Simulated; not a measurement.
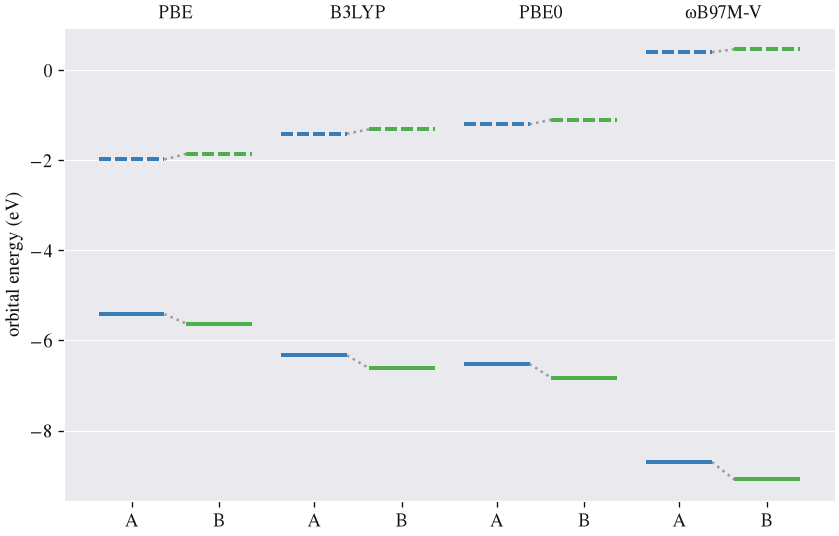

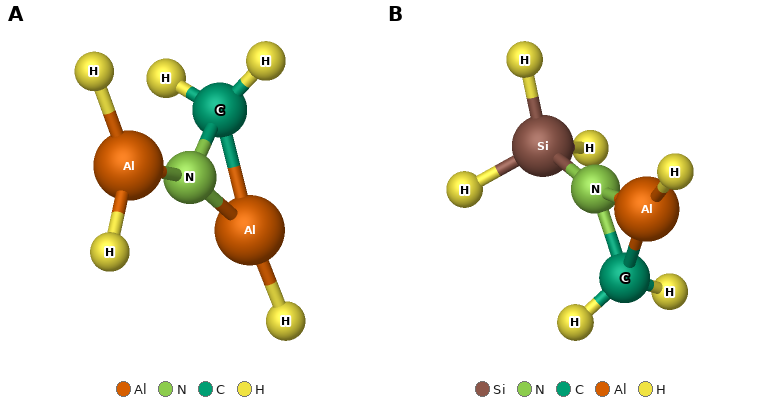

One change: A, CH₅Al₂N (SMILES [AlH2][N]1[CH2][AlH]1), becomes B, CH₆AlNSi (SMILES [SiH3][N]1[CH2][AlH]1). AlH₂ on N is replaced by SiH₃. HOMO (solid) and LUMO (dashed) computed in def2-TZVPP at PBE0-D4/def2-TZVP geometries, both minima by their frequencies, gas phase. Empty levels above zero depend strongly on the basis.

Q: What does the change do to HOMO and LUMO?

A: PBE: the HOMO falls by 0.21 eV, the LUMO rises by 0.12 eV, and the separation goes from 3.43 to 3.77 eV. B3LYP: the HOMO falls by 0.28 eV, the LUMO rises by 0.10 eV, and the separation goes from 4.92 to 5.30 eV. PBE0: the HOMO falls by 0.31 eV, the LUMO rises by 0.10 eV, and the separation goes from 5.32 to 5.73 eV. ωB97M-V: the HOMO falls by 0.39 eV, the LUMO rises by 0.07 eV, and the separation goes from 9.10 to 9.55 eV.

Q: Do the functionals agree on the effect?

A: They agree on the direction for both levels; the HOMO shift lies between −0.39 and −0.21 eV and the LUMO shift between 0.07 and 0.12 eV, while the separations themselves differ by up to 5.8 eV between functionals.
